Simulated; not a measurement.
# AuCl: the potential curve near its minimum

The task, for AuCl: the potential curve near its minimum.

Computed with an electronic-structure code (the levels named in each step, unless a step's input says otherwise).

**1. The system as given**

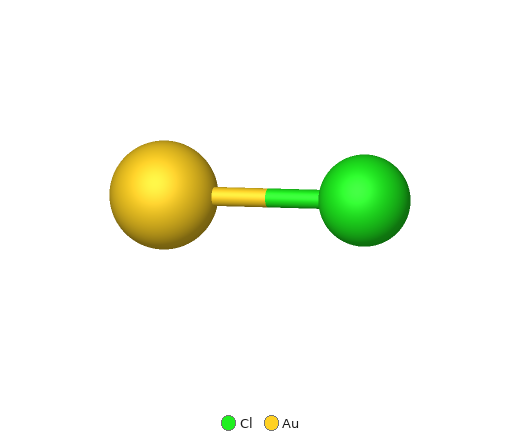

Start, viewed from a chosen angle; chlorine green, gold amber.

As a file:

```xyz
2

Cl    0.0000    0.0000    0.0000
Au    0.0000    0.0000    2.2362
```

**2. A rough first relaxation, PBE-D4/def2-SVP**

This run stands in another session on the same molecule. It ended at:

```xyz
2

Cl    0.0000    0.0000   -0.0112
Au    0.0000    0.0000    2.2474
```

**3. Relaxation, PBE0-D4/def2-TZVPP**

This run stands in another session on the same molecule. It ended at:

```xyz
2

Cl    0.0000    0.0000    0.0076
Au    0.0000    0.0000    2.2286
```

**4. Bond length 1.9545 Å, PBE0-D4/def2-QZVPP**

The input, input.yaml:

```yaml
crystal:
  periodic: [false, false, false]
  atoms:
    - { symbol: Cl, position_ang: [0.0, 0.0, 0.0] }
    - { symbol: Au, position_ang: [0.0, 0.0, 1.9545] }
basis:
  gaussian: { orbitals: def2-QZVPP.json }
hamiltonian:
  xc: pbe0
  dispersion: d4
```

Command:

```console
> dft run input.yaml --threads 4 --pin off --max-ram 10240MiB --backend cpu --events-out ev --progress --plain --runs-dir out
```

The program printed (excerpt; [...] marks lines left out):

```text
Warning: RAYON_NUM_THREADS=4 ignored (pool sized by the plan → 4); use --threads N
[...]
Functional definition: PBE0
[...]
852 factors; their error is unknown
[...]
mean field -16212.28837226 eV, -595.7906085967 hartree, gradient 6.7e-5 eV, S^2 0.000000; 0 other end points of the search recorded, 0 dependent functions left out
reference -16212.28839956 eV, -595.7906096002 hartree; 18, 18 occupied and 140, 140 virtual orbitals, 852 factors
Total energy: -16212.32068879 eV, -595.7917962074 hartree
```

Wall time 3.3 s (4 threads of AMD EPYC (Zen 3), shared host); peak memory 0.29 GiB.

**5. Bond length 2.0433 Å, PBE0-D4/def2-QZVPP**

Edit input.yaml of step 4 so:

```diff
@@ -4,3 +4,3 @@
     - { symbol: Cl, position_ang: [0.0, 0.0, 0.0] }
-    - { symbol: Au, position_ang: [0.0, 0.0, 1.9545] }
+    - { symbol: Au, position_ang: [0.0, 0.0, 2.0433] }
 basis:
```

Command:

```console
> dft run input.yaml --threads 4 --pin off --max-ram 10240MiB --backend cpu --events-out ev --progress --plain --runs-dir out
```

The program printed (excerpt; [...] marks lines left out):

```text
Warning: RAYON_NUM_THREADS=4 ignored (pool sized by the plan → 4); use --threads N
[...]
[... 1 set-up line as earlier in the session ...]
[...]
852 factors; their error is unknown
[...]
mean field -16212.78867540 eV, -595.8089943980 hartree, gradient 7.6e-5 eV, S^2 0.000000; 0 other end points of the search recorded, 0 dependent functions left out
reference -16212.78870270 eV, -595.8089954015 hartree; 18, 18 occupied and 140, 140 virtual orbitals, 852 factors
Total energy: -16212.82094111 eV, -595.8101801410 hartree
```

It took 3.5 s on 4 threads of AMD EPYC (Zen 3), shared host; peak memory 0.29 GiB.

**6. Bond length 2.121 Å, PBE0-D4/def2-QZVPP**

Edit input.yaml of step 5 so:

```diff
@@ -4,3 +4,3 @@
     - { symbol: Cl, position_ang: [0.0, 0.0, 0.0] }
-    - { symbol: Au, position_ang: [0.0, 0.0, 2.0433] }
+    - { symbol: Au, position_ang: [0.0, 0.0, 2.121] }
 basis:
```

Command:

```console
> dft run input.yaml --threads 4 --pin off --max-ram 10240MiB --backend cpu --events-out ev --progress --plain --runs-dir out
```

The program printed (excerpt; [...] marks lines left out):

```text
Warning: RAYON_NUM_THREADS=4 ignored (pool sized by the plan → 4); use --threads N
[...]
[... 1 set-up line as earlier in the session ...]
[...]
852 factors; their error is unknown
[...]
mean field -16213.00735345 eV, -595.8170306682 hartree, gradient 8.4e-5 eV, S^2 0.000000; 0 other end points of the search recorded, 0 dependent functions left out
reference -16213.00738082 eV, -595.8170316742 hartree; 18, 18 occupied and 140, 140 virtual orbitals, 852 factors
Total energy: -16213.03956440 eV, -595.8182143989 hartree
```

Wall time 3 s (4 threads of AMD EPYC (Zen 3), shared host); peak memory 0.29 GiB.

**7. Bond length 2.1766 Å, PBE0-D4/def2-QZVPP**

Edit input.yaml of step 6 so:

```diff
@@ -4,3 +4,3 @@
     - { symbol: Cl, position_ang: [0.0, 0.0, 0.0] }
-    - { symbol: Au, position_ang: [0.0, 0.0, 2.121] }
+    - { symbol: Au, position_ang: [0.0, 0.0, 2.1766] }
 basis:
```

Command:

```console
> dft run input.yaml --threads 4 --pin off --max-ram 10240MiB --backend cpu --events-out ev --progress --plain --runs-dir out
```

The program printed (excerpt; [...] marks lines left out):

```text
Warning: RAYON_NUM_THREADS=4 ignored (pool sized by the plan → 4); use --threads N
[...]
[... 1 set-up line as earlier in the session ...]
[...]
852 factors; their error is unknown
[...]
mean field -16213.07391305 eV, -595.8194766885 hartree, gradient 8.1e-5 eV, S^2 0.000000; 0 other end points of the search recorded, 0 dependent functions left out
reference -16213.07394051 eV, -595.8194776975 hartree; 18, 18 occupied and 140, 140 virtual orbitals, 852 factors
Total energy: -16213.10607793 eV, -595.8206587257 hartree
```

Run time: 3.1 s. Hardware: 4 threads of AMD EPYC (Zen 3), shared host; peak memory 0.3 GiB.

**8. Bond length 2.221 Å, PBE0-D4/def2-QZVPP**

Edit input.yaml of step 7 so:

```diff
@@ -4,3 +4,3 @@
     - { symbol: Cl, position_ang: [0.0, 0.0, 0.0] }
-    - { symbol: Au, position_ang: [0.0, 0.0, 2.1766] }
+    - { symbol: Au, position_ang: [0.0, 0.0, 2.221] }
 basis:
```

Command:

```console
> dft run input.yaml --threads 4 --pin off --max-ram 10240MiB --backend cpu --events-out ev --progress --plain --runs-dir out
```

The program printed (excerpt; [...] marks lines left out):

```text
Warning: RAYON_NUM_THREADS=4 ignored (pool sized by the plan → 4); use --threads N
[...]
[... 1 set-up line as earlier in the session ...]
[...]
852 factors; their error is unknown
[...]
mean field -16213.08613596 eV, -595.8199258719 hartree, gradient 7.5e-5 eV, S^2 0.000000; 0 other end points of the search recorded, 0 dependent functions left out
reference -16213.08616350 eV, -595.8199268841 hartree; 18, 18 occupied and 140, 140 virtual orbitals, 852 factors
Total energy: -16213.11825938 eV, -595.8211063860 hartree
```

Wall time 2.9 s (4 threads of AMD EPYC (Zen 3), shared host); peak memory 0.3 GiB.

**9. Bond length 2.2765 Å, PBE0-D4/def2-QZVPP**

Edit input.yaml of step 8 so:

```diff
@@ -4,3 +4,3 @@
     - { symbol: Cl, position_ang: [0.0, 0.0, 0.0] }
-    - { symbol: Au, position_ang: [0.0, 0.0, 2.221] }
+    - { symbol: Au, position_ang: [0.0, 0.0, 2.2765] }
 basis:
```

Command:

```console
> dft run input.yaml --threads 4 --pin off --max-ram 10240MiB --backend cpu --events-out ev --progress --plain --runs-dir out
```

The program printed (excerpt; [...] marks lines left out):

```text
Warning: RAYON_NUM_THREADS=4 ignored (pool sized by the plan → 4); use --threads N
[...]
[... 1 set-up line as earlier in the session ...]
[...]
852 factors; their error is unknown
[...]
mean field -16213.06141105 eV, -595.8190172484 hartree, gradient 6.3e-5 eV, S^2 0.000000; 0 other end points of the search recorded, 0 dependent functions left out
reference -16213.06143874 eV, -595.8190182660 hartree; 18, 18 occupied and 140, 140 virtual orbitals, 852 factors
Total energy: -16213.09347628 eV, -595.8201956238 hartree
```

It took 3.1 s on 4 threads of AMD EPYC (Zen 3), shared host; peak memory 0.29 GiB.

**10. Bond length 2.3431 Å, PBE0-D4/def2-QZVPP**

Edit input.yaml of step 9 so:

```diff
@@ -4,3 +4,3 @@
     - { symbol: Cl, position_ang: [0.0, 0.0, 0.0] }
-    - { symbol: Au, position_ang: [0.0, 0.0, 2.2765] }
+    - { symbol: Au, position_ang: [0.0, 0.0, 2.3431] }
 basis:
```

Command:

```console
> dft run input.yaml --threads 4 --pin off --max-ram 10240MiB --backend cpu --events-out ev --progress --plain --runs-dir out
```

The program printed (excerpt; [...] marks lines left out):

```text
Warning: RAYON_NUM_THREADS=4 ignored (pool sized by the plan → 4); use --threads N
[...]
[... 1 set-up line as earlier in the session ...]
[...]
852 factors; their error is unknown
[...]
mean field -16212.98707063 eV, -595.8162852885 hartree, gradient 3.8e-5 eV, S^2 0.000000; 0 other end points of the search recorded, 0 dependent functions left out
reference -16212.98709857 eV, -595.8162863150 hartree; 18, 18 occupied and 140, 140 virtual orbitals, 852 factors
Total energy: -16213.01905571 eV, -595.8174607182 hartree
```

Wall time 3.2 s (4 threads of AMD EPYC (Zen 3), shared host); peak memory 0.29 GiB.

**11. Bond length 2.4209 Å, PBE0-D4/def2-QZVPP**

Edit input.yaml of step 10 so:

```diff
@@ -4,3 +4,3 @@
     - { symbol: Cl, position_ang: [0.0, 0.0, 0.0] }
-    - { symbol: Au, position_ang: [0.0, 0.0, 2.3431] }
+    - { symbol: Au, position_ang: [0.0, 0.0, 2.4209] }
 basis:
```

Command:

```console
> dft run input.yaml --threads 4 --pin off --max-ram 10240MiB --backend cpu --events-out ev --progress --plain --runs-dir out
```

The program printed (excerpt; [...] marks lines left out):

```text
Warning: RAYON_NUM_THREADS=4 ignored (pool sized by the plan → 4); use --threads N
[...]
[... 1 set-up line as earlier in the session ...]
[...]
852 factors; their error is unknown
[...]
mean field -16212.85632475 eV, -595.8114804659 hartree, gradient 4.2e-5 eV, S^2 0.000000; 0 other end points of the search recorded, 0 dependent functions left out
reference -16212.85635309 eV, -595.8114815073 hartree; 18, 18 occupied and 140, 140 virtual orbitals, 852 factors
Total energy: -16212.88820046 eV, -595.8126518765 hartree
```

It took 2.9 s on 4 threads of AMD EPYC (Zen 3), shared host; peak memory 0.29 GiB.

**12. Bond length 2.5319 Å, PBE0-D4/def2-QZVPP**

Edit input.yaml of step 11 so:

```diff
@@ -4,3 +4,3 @@
     - { symbol: Cl, position_ang: [0.0, 0.0, 0.0] }
-    - { symbol: Au, position_ang: [0.0, 0.0, 2.4209] }
+    - { symbol: Au, position_ang: [0.0, 0.0, 2.5319] }
 basis:
```

Command:

```console
> dft run input.yaml --threads 4 --pin off --max-ram 10240MiB --backend cpu --events-out ev --progress --plain --runs-dir out
```

The program printed (excerpt; [...] marks lines left out):

```text
Warning: RAYON_NUM_THREADS=4 ignored (pool sized by the plan → 4); use --threads N
[...]
[... 1 set-up line as earlier in the session ...]
[...]
852 factors; their error is unknown
[...]
mean field -16212.61918494 eV, -595.8027657385 hartree, gradient 8.9e-5 eV, S^2 0.000000; 0 other end points of the search recorded, 0 dependent functions left out
reference -16212.61921408 eV, -595.8027668093 hartree; 18, 18 occupied and 140, 140 virtual orbitals, 852 factors
Total energy: -16212.65087322 eV, -595.8039302615 hartree
```

Wall time 3.1 s (4 threads of AMD EPYC (Zen 3), shared host); peak memory 0.29 GiB.

**13. Bond length 1.9545 Å, PBE-D4/def2-QZVPP**

The input, input.yaml:

```yaml
crystal:
  periodic: [false, false, false]
  atoms:
    - { symbol: Cl, position_ang: [0.0, 0.0, 0.0] }
    - { symbol: Au, position_ang: [0.0, 0.0, 1.9545] }
basis:
  gaussian: { orbitals: def2-QZVPP.json }
hamiltonian:
  xc: pbe
  dispersion: d4
```

Command:

```console
> dft run input.yaml --threads 4 --pin off --max-ram 10240MiB --backend cpu --events-out ev --progress --plain --runs-dir out
```

The program printed (excerpt; [...] marks lines left out):

```text
Warning: RAYON_NUM_THREADS=4 ignored (pool sized by the plan → 4); use --threads N
[...]
Functional definition: PBE
[...]
745 factors; their error is unknown
[...]
mean field -16212.62187740 eV, -595.8028646845 hartree, gradient 4.8e-5 eV, S^2 0.000000; 0 other end points of the search recorded, 0 dependent functions left out
reference -16212.62191567 eV, -595.8028660909 hartree; 18, 18 occupied and 140, 140 virtual orbitals, 745 factors
Total energy: -16212.66066128 eV, -595.8042899659 hartree
```

It took 2.4 s on 4 threads of AMD EPYC (Zen 3), shared host; peak memory 0.17 GiB.

**14. Bond length 2.0433 Å, PBE-D4/def2-QZVPP**

Edit input.yaml of step 13 so:

```diff
@@ -4,3 +4,3 @@
     - { symbol: Cl, position_ang: [0.0, 0.0, 0.0] }
-    - { symbol: Au, position_ang: [0.0, 0.0, 1.9545] }
+    - { symbol: Au, position_ang: [0.0, 0.0, 2.0433] }
 basis:
```

Command:

```console
> dft run input.yaml --threads 4 --pin off --max-ram 10240MiB --backend cpu --events-out ev --progress --plain --runs-dir out
```

The program printed (excerpt; [...] marks lines left out):

```text
Warning: RAYON_NUM_THREADS=4 ignored (pool sized by the plan → 4); use --threads N
[...]
[... 1 set-up line as earlier in the session ...]
[...]
745 factors; their error is unknown
[...]
mean field -16213.11871686 eV, -595.8211231978 hartree, gradient 5.2e-5 eV, S^2 0.000000; 0 other end points of the search recorded, 0 dependent functions left out
reference -16213.11875482 eV, -595.8211245932 hartree; 18, 18 occupied and 140, 140 virtual orbitals, 745 factors
Total energy: -16213.15741788 eV, -595.8225454344 hartree
```

It took 2 s on 4 threads of AMD EPYC (Zen 3), shared host; peak memory 0.17 GiB.

**15. Bond length 2.121 Å, PBE-D4/def2-QZVPP**

Edit input.yaml of step 14 so:

```diff
@@ -4,3 +4,3 @@
     - { symbol: Cl, position_ang: [0.0, 0.0, 0.0] }
-    - { symbol: Au, position_ang: [0.0, 0.0, 2.0433] }
+    - { symbol: Au, position_ang: [0.0, 0.0, 2.121] }
 basis:
```

Command:

```console
> dft run input.yaml --threads 4 --pin off --max-ram 10240MiB --backend cpu --events-out ev --progress --plain --runs-dir out
```

The program printed (excerpt; [...] marks lines left out):

```text
Warning: RAYON_NUM_THREADS=4 ignored (pool sized by the plan → 4); use --threads N
[...]
[... 1 set-up line as earlier in the session ...]
[...]
745 factors; their error is unknown
[...]
mean field -16213.33711646 eV, -595.8291492351 hartree, gradient 7.4e-5 eV, S^2 0.000000; 0 other end points of the search recorded, 0 dependent functions left out
reference -16213.33715428 eV, -595.8291506253 hartree; 18, 18 occupied and 140, 140 virtual orbitals, 745 factors
Total energy: -16213.37572823 eV, -595.8305681915 hartree
```

Wall time 1.7 s (4 threads of AMD EPYC (Zen 3), shared host); peak memory 0.17 GiB.

**16. Bond length 2.1766 Å, PBE-D4/def2-QZVPP**

Edit input.yaml of step 15 so:

```diff
@@ -4,3 +4,3 @@
     - { symbol: Cl, position_ang: [0.0, 0.0, 0.0] }
-    - { symbol: Au, position_ang: [0.0, 0.0, 2.121] }
+    - { symbol: Au, position_ang: [0.0, 0.0, 2.1766] }
 basis:
```

Command:

```console
> dft run input.yaml --threads 4 --pin off --max-ram 10240MiB --backend cpu --events-out ev --progress --plain --runs-dir out
```

The program printed (excerpt; [...] marks lines left out):

```text
Warning: RAYON_NUM_THREADS=4 ignored (pool sized by the plan → 4); use --threads N
[...]
[... 1 set-up line as earlier in the session ...]
[...]
745 factors; their error is unknown
[...]
mean field -16213.40501970 eV, -595.8316446335 hartree, gradient 1.4e-5 eV, S^2 0.000000; 0 other end points of the search recorded, 0 dependent functions left out
reference -16213.40505750 eV, -595.8316460224 hartree; 18, 18 occupied and 140, 140 virtual orbitals, 745 factors
Total energy: -16213.44355640 eV, -595.8330608310 hartree
```

Wall time 1.9 s (4 threads of AMD EPYC (Zen 3), shared host); peak memory 0.17 GiB.

**17. Bond length 2.221 Å, PBE-D4/def2-QZVPP**

Edit input.yaml of step 16 so:

```diff
@@ -4,3 +4,3 @@
     - { symbol: Cl, position_ang: [0.0, 0.0, 0.0] }
-    - { symbol: Au, position_ang: [0.0, 0.0, 2.1766] }
+    - { symbol: Au, position_ang: [0.0, 0.0, 2.221] }
 basis:
```

Command:

```console
> dft run input.yaml --threads 4 --pin off --max-ram 10240MiB --backend cpu --events-out ev --progress --plain --runs-dir out
```

The program printed (excerpt; [...] marks lines left out):

```text
Warning: RAYON_NUM_THREADS=4 ignored (pool sized by the plan → 4); use --threads N
[...]
[... 1 set-up line as earlier in the session ...]
[...]
745 factors; their error is unknown
[...]
mean field -16213.41920045 eV, -595.8321657664 hartree, gradient 1.8e-5 eV, S^2 0.000000; 0 other end points of the search recorded, 0 dependent functions left out
reference -16213.41923826 eV, -595.8321671558 hartree; 18, 18 occupied and 140, 140 virtual orbitals, 745 factors
Total energy: -16213.45766967 eV, -595.8335794840 hartree
```

Wall time 2 s (4 threads of AMD EPYC (Zen 3), shared host); peak memory 0.17 GiB.

**18. Bond length 2.2765 Å, PBE-D4/def2-QZVPP**

Edit input.yaml of step 17 so:

```diff
@@ -4,3 +4,3 @@
     - { symbol: Cl, position_ang: [0.0, 0.0, 0.0] }
-    - { symbol: Au, position_ang: [0.0, 0.0, 2.221] }
+    - { symbol: Au, position_ang: [0.0, 0.0, 2.2765] }
 basis:
```

Command:

```console
> dft run input.yaml --threads 4 --pin off --max-ram 10240MiB --backend cpu --events-out ev --progress --plain --runs-dir out
```

The program printed (excerpt; [...] marks lines left out):

```text
Warning: RAYON_NUM_THREADS=4 ignored (pool sized by the plan → 4); use --threads N
[...]
[... 1 set-up line as earlier in the session ...]
[...]
745 factors; their error is unknown
[...]
mean field -16213.39799334 eV, -595.8313864195 hartree, gradient 1.2e-5 eV, S^2 0.000000; 0 other end points of the search recorded, 0 dependent functions left out
reference -16213.39803122 eV, -595.8313878115 hartree; 18, 18 occupied and 140, 140 virtual orbitals, 745 factors
Total energy: -16213.43636784 eV, -595.8327966563 hartree
```

It took 2.3 s on 4 threads of AMD EPYC (Zen 3), shared host; peak memory 0.17 GiB.

**19. Bond length 2.3431 Å, PBE-D4/def2-QZVPP**

Edit input.yaml of step 18 so:

```diff
@@ -4,3 +4,3 @@
     - { symbol: Cl, position_ang: [0.0, 0.0, 0.0] }
-    - { symbol: Au, position_ang: [0.0, 0.0, 2.2765] }
+    - { symbol: Au, position_ang: [0.0, 0.0, 2.3431] }
 basis:
```

Command:

```console
> dft run input.yaml --threads 4 --pin off --max-ram 10240MiB --backend cpu --events-out ev --progress --plain --runs-dir out
```

The program printed (excerpt; [...] marks lines left out):

```text
Warning: RAYON_NUM_THREADS=4 ignored (pool sized by the plan → 4); use --threads N
[...]
[... 1 set-up line as earlier in the session ...]
[...]
745 factors; their error is unknown
[...]
mean field -16213.32939880 eV, -595.8288656166 hartree, gradient 7.8e-6 eV, S^2 0.000000; 0 other end points of the search recorded, 0 dependent functions left out
reference -16213.32943685 eV, -595.8288670147 hartree; 18, 18 occupied and 140, 140 virtual orbitals, 745 factors
Total energy: -16213.36764291 eV, -595.8302710616 hartree
```

It took 2.5 s on 4 threads of AMD EPYC (Zen 3), shared host; peak memory 0.17 GiB.

**20. Bond length 2.4209 Å, PBE-D4/def2-QZVPP**

Edit input.yaml of step 19 so:

```diff
@@ -4,3 +4,3 @@
     - { symbol: Cl, position_ang: [0.0, 0.0, 0.0] }
-    - { symbol: Au, position_ang: [0.0, 0.0, 2.3431] }
+    - { symbol: Au, position_ang: [0.0, 0.0, 2.4209] }
 basis:
```

Command:

```console
> dft run input.yaml --threads 4 --pin off --max-ram 10240MiB --backend cpu --events-out ev --progress --plain --runs-dir out
```

The program printed (excerpt; [...] marks lines left out):

```text
Warning: RAYON_NUM_THREADS=4 ignored (pool sized by the plan → 4); use --threads N
[...]
[... 1 set-up line as earlier in the session ...]
[...]
745 factors; their error is unknown
[...]
mean field -16213.20730391 eV, -595.8243787122 hartree, gradient 8.7e-6 eV, S^2 0.000000; 0 other end points of the search recorded, 0 dependent functions left out
reference -16213.20734228 eV, -595.8243801221 hartree; 18, 18 occupied and 140, 140 virtual orbitals, 745 factors
Total energy: -16213.24537011 eV, -595.8257776190 hartree
```

It took 2.4 s on 4 threads of AMD EPYC (Zen 3), shared host; peak memory 0.17 GiB.

**21. Bond length 2.5319 Å, PBE-D4/def2-QZVPP**

Edit input.yaml of step 20 so:

```diff
@@ -4,3 +4,3 @@
     - { symbol: Cl, position_ang: [0.0, 0.0, 0.0] }
-    - { symbol: Au, position_ang: [0.0, 0.0, 2.4209] }
+    - { symbol: Au, position_ang: [0.0, 0.0, 2.5319] }
 basis:
```

Command:

```console
> dft run input.yaml --threads 4 --pin off --max-ram 10240MiB --backend cpu --events-out ev --progress --plain --runs-dir out
```

The program printed (excerpt; [...] marks lines left out):

```text
Warning: RAYON_NUM_THREADS=4 ignored (pool sized by the plan → 4); use --threads N
[...]
[... 1 set-up line as earlier in the session ...]
[...]
745 factors; their error is unknown
[...]
mean field -16212.98579188 eV, -595.8162382952 hartree, gradient 6.9e-5 eV, S^2 0.000000; 0 other end points of the search recorded, 0 dependent functions left out
reference -16212.98583094 eV, -595.8162397306 hartree; 18, 18 occupied and 140, 140 virtual orbitals, 745 factors
Total energy: -16213.02355237 eV, -595.8176259674 hartree
```

Wall time 2.3 s (4 threads of AMD EPYC (Zen 3), shared host); peak memory 0.17 GiB.

**22. Bond length 1.9545 Å, r2SCAN-D4/def2-QZVPP**

The input, input.yaml:

```yaml
crystal:
  periodic: [false, false, false]
  atoms:
    - { symbol: Cl, position_ang: [0.0, 0.0, 0.0] }
    - { symbol: Au, position_ang: [0.0, 0.0, 1.9545] }
basis:
  gaussian: { orbitals: def2-QZVPP.json }
hamiltonian:
  xc: r2scan
  dispersion: d4
```

Command:

```console
> dft run input.yaml --threads 4 --pin off --max-ram 10240MiB --backend cpu --events-out ev --progress --plain --runs-dir out
```

The program printed (excerpt; [...] marks lines left out):

```text
Warning: RAYON_NUM_THREADS=4 ignored (pool sized by the plan → 4); use --threads N
[...]
Functional definition: r2SCAN
[...]
745 factors; their error is unknown
[...]
mean field -16217.29949833 eV, -595.9747640834 hartree, gradient 6.7e-5 eV, S^2 0.000000; 0 other end points of the search recorded, 0 dependent functions left out
reference -16217.29950981 eV, -595.9747645050 hartree; 18, 18 occupied and 140, 140 virtual orbitals, 745 factors
Total energy: -16217.30653276 eV, -595.9750225937 hartree
```

Wall time 4.1 s (4 threads of AMD EPYC (Zen 3), shared host); peak memory 0.19 GiB.

**23. Bond length 2.0433 Å, r2SCAN-D4/def2-QZVPP**

Edit input.yaml of step 22 so:

```diff
@@ -4,3 +4,3 @@
     - { symbol: Cl, position_ang: [0.0, 0.0, 0.0] }
-    - { symbol: Au, position_ang: [0.0, 0.0, 1.9545] }
+    - { symbol: Au, position_ang: [0.0, 0.0, 2.0433] }
 basis:
```

Command:

```console
> dft run input.yaml --threads 4 --pin off --max-ram 10240MiB --backend cpu --events-out ev --progress --plain --runs-dir out
```

The program printed (excerpt; [...] marks lines left out):

```text
Warning: RAYON_NUM_THREADS=4 ignored (pool sized by the plan → 4); use --threads N
[...]
[... 1 set-up line as earlier in the session ...]
[...]
745 factors; their error is unknown
[...]
mean field -16217.77998618 eV, -595.9924216860 hartree, gradient 1.4e-5 eV, S^2 0.000000; 0 other end points of the search recorded, 0 dependent functions left out
reference -16217.77999765 eV, -595.9924221076 hartree; 18, 18 occupied and 140, 140 virtual orbitals, 745 factors
Total energy: -16217.78701579 eV, -595.9926800192 hartree
```

It took 4.3 s on 4 threads of AMD EPYC (Zen 3), shared host; peak memory 0.19 GiB.

[end of part 1 of 2]
